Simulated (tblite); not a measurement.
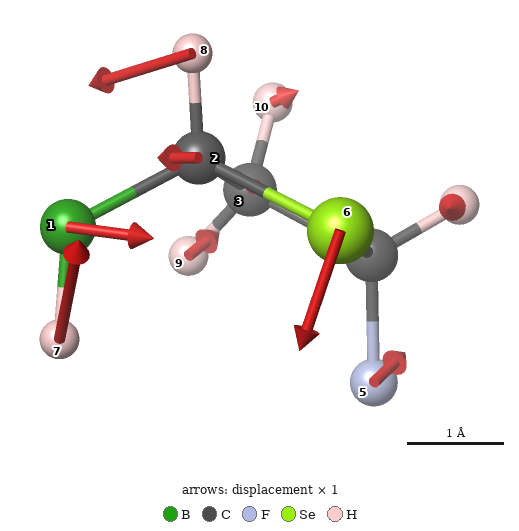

This is a relaxation of C₃H₅BFSe (multiplicity 2). The starting structure is drawn; red arrows show the displacements, at their true length. The two geometries are superimposed by the best rigid fit.

A ball-and-stick model, seen at a tilt.

Theory: tblite, GFN2-xTB geometry optimisation, gas phase. 

What happened in the run?

The energy falls by 63.0 kcal/mol in 173 geometry steps. An H atom moves most after the best rigid fit: 1.71 Å. Largest moves by element: H 1.71 Å, Se 1.36 Å, B 0.99 Å, F 0.71 Å, C 0.63 Å. Among the contacts that change: B–Se 2.928 → 1.930 Å, C–Se 1.949 → 2.805 Å, C–Se 2.584 → 2.893 Å, B–C 1.597 → 1.481 Å. New bonds form, among them: B–Se (2.93 → 1.93 Å). Bonds break, among them: C–Se (1.95 → 2.81 Å). Among the angles between lasting bonds that change: B–C–H 111.1° → 126.1°, C–C–Se 95.6° → 109.6°, C–C–C 97.2° → 110.6°. Among other motions, torsion angles change about C–C by about 20°.

Run time: the GFN2-xTB geometry optimisation behind this (11 atoms in its input) took 0.92 s of wall time on one thread of Arm Neoverse V1, with a peak memory of 0.18 GiB. The host was shared with other jobs.
